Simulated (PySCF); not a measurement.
Excited-state calculation of C₃H₁₂N₂Si₂

C₃H₁₂N₂Si₂, computed with TDDFT PBE0/def2-SVPD, vertical, gas phase, core orbitals frozen in the response (PySCF 2.14.0).

The geometry comes from this level: GFN2-xTB.

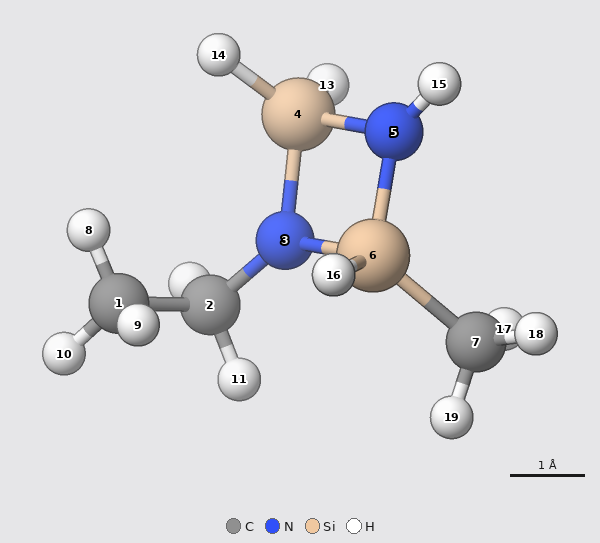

Fig. 1: The structure (ball-and-stick view, seen at a tilt; atoms are numbered from 1 in the order of the input). Bond lengths as drawn: C–C 1.53 Å, C–H 1.08 to 1.10 Å, C–N 1.43 Å, C–Si 1.89 Å, H–N 1.00 Å, H–Si 1.46 to 1.47 Å and N–Si 1.74 to 1.75 Å.

The input
```
{"job": {"kind": "uv", "xc": "PBE0", "basis": "def2-SVPD", "nstates": 6, "ntriplets": 2}, "charge": 0, "multiplicity": 1}
C     -2.165597    -0.794530    -1.104445
C     -1.221610     0.406805    -1.035554
N     -0.334622     0.350982     0.087689
Si    -0.596193     0.744658     1.764155
N      0.978696     0.039200     1.963050
Si     1.170790    -0.505192     0.318500
C      2.647065     0.187171    -0.636047
H     -2.774560    -0.834071    -0.204541
H     -1.586871    -1.712505    -1.170358
H     -2.816828    -0.721482    -1.972636
H     -0.628283     0.449730    -1.955898
H     -1.815714     1.325745    -0.973642
H     -0.668956     2.183136     2.005973
H     -1.663184     0.005980     2.439382
H      1.529402    -0.121331     2.784386
H      1.077312    -1.965599     0.184144
H      2.703352     1.267991    -0.556257
H      3.575444    -0.227237    -0.257312
H      2.580554    -0.070202    -1.688052
```

The first line tells a small driver script what to run in PySCF; the rest is the geometry in Å.

Hardware: 1 CPU thread, shared host.

Command:
```bash
OMP_NUM_THREADS=1 python <driver script> task.json out
```

The program's output
```
coarse grid: 16072 points
cycle   1  E = -809.0607309090  dE =  6.707e-01  |g| = 6.672e-01  |ddm| = 5.942e+00
cycle   2  E = -808.9478292190  dE =  1.129e-01  |g| = 9.563e-01  |ddm| = 2.067e+00
cycle   3  E = -809.1641417045  dE = -2.163e-01  |g| = 1.064e-01  |ddm| = 1.217e+00
cycle   4  E = -809.1665684295  dE = -2.427e-03  |g| = 3.653e-02  |ddm| = 1.729e-01
cycle   5  E = -809.1668945356  dE = -3.261e-04  |g| = 7.312e-03  |ddm| = 5.308e-02
cycle   6  E = -809.1669041023  dE = -9.567e-06  |g| = 3.732e-03  |ddm| = 1.559e-02
cycle   7  E = -809.1669071866  dE = -3.084e-06  |g| = 4.890e-04  |ddm| = 5.547e-03
final grid: 143928 points
cycle   8  E = -809.2629776867  dE = -3.108e-05  |g| = 8.713e-03  |ddm| = 1.226e-01
cycle   9  E = -809.2629652071  dE =  1.248e-05  |g| = 1.134e-02  |ddm| = 2.310e-02
cycle  10  E = -809.2629964444  dE = -3.124e-05  |g| = 1.193e-03  |ddm| = 1.306e-02
cycle  11  E = -809.2629967689  dE = -3.244e-07  |g| = 1.622e-04  |ddm| = 1.599e-03
cycle  12  E = -809.2629967745  dE = -5.615e-09  |g| = 5.643e-05  |ddm| = 3.610e-04
cycle  13  E = -809.2629967751  dE = -5.832e-10  |g| = 2.650e-05  |ddm| = 1.239e-04
```

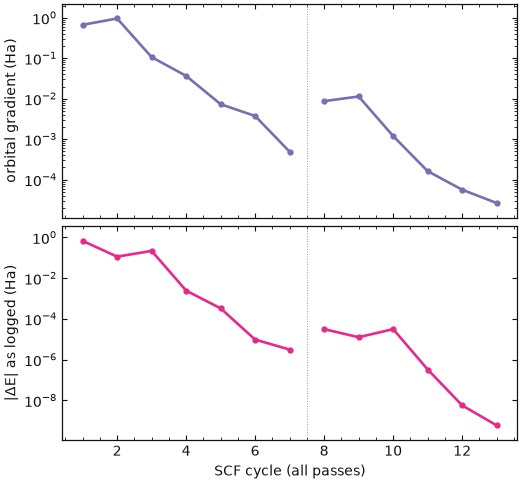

Fig. 2: Convergence of the self-consistent field: orbital gradient and size of the energy change against the SCF cycle. The dotted line marks the change from a coarse to the final integration grid. The first 7 cycles use a coarse grid, the final grid takes over at cycle 8, and the field converges after 13 cycles in all.

```
converged SCF energy = -809.2629967751

Static polarisability (au): isotropic 98.869, principal 88.238 100.364 108.006

Singlet excitations
state   eV       nm        f      main configurations
  1   4.8416    256.1   0.00703   H->L 0.99
  2   5.5027    225.3   0.00397   H-1->L 0.97
  3   6.1006    203.2   0.01342   H->L+1 0.86
  4   6.3271    196.0   0.00413   H->L+2 0.63, H->L+3 0.27, H->L+1 0.08
  5   6.4997    190.8   0.00896   H->L+3 0.45, H->L+4 0.31, H->L+2 0.14
  6   6.6621    186.1   0.01424   H->L+4 0.52, H->L+3 0.24, H->L+2 0.14

Triplet excitations (Tamm-Dancoff, eV): 4.6495 5.2592
```

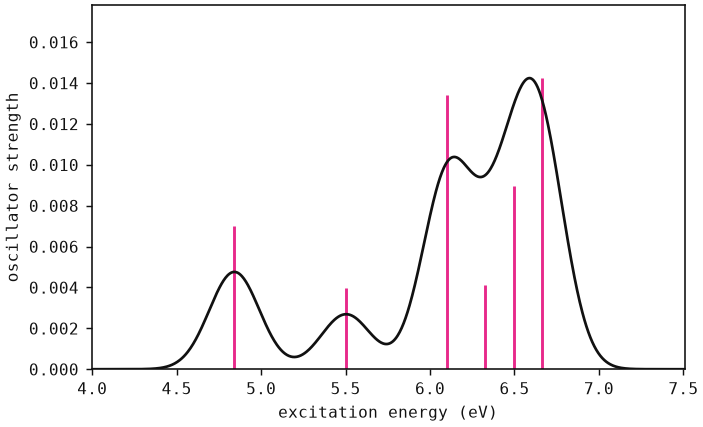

Fig. 3: Computed excitations as sticks (degenerate states added up, dark ones marked on the axis), with a Gaussian envelope of 0.35 eV full width at half maximum, scaled to the tallest. Of the 6 states the lowest lies at 4.84 eV (f = 0.007); the strongest line is at 6.66 eV, or 186 nm (f = 0.014).

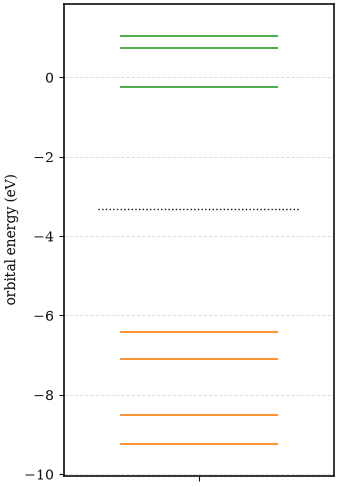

Fig. 4: Orbital energies near the frontier; the dotted line parts filled from empty levels, and levels within 0.02 eV of each other stand side by side. Highest filled −6.40 eV, lowest empty −0.24 eV, 6.16 eV apart.

Key numbers

```csv
quantity,value
outcome,converged
total energy,−809.262997 hartree
HOMO,−6.40 eV
LUMO,−0.24 eV
dipole moment,0.51 D
mean polarisability,98.87 a.u.
lowest singlet excitation,4.84 eV
wall time,27 s
peak memory,0.98 GiB
```

Hardware used: one thread of AMD EPYC 9R14. The machine was shared with other jobs.
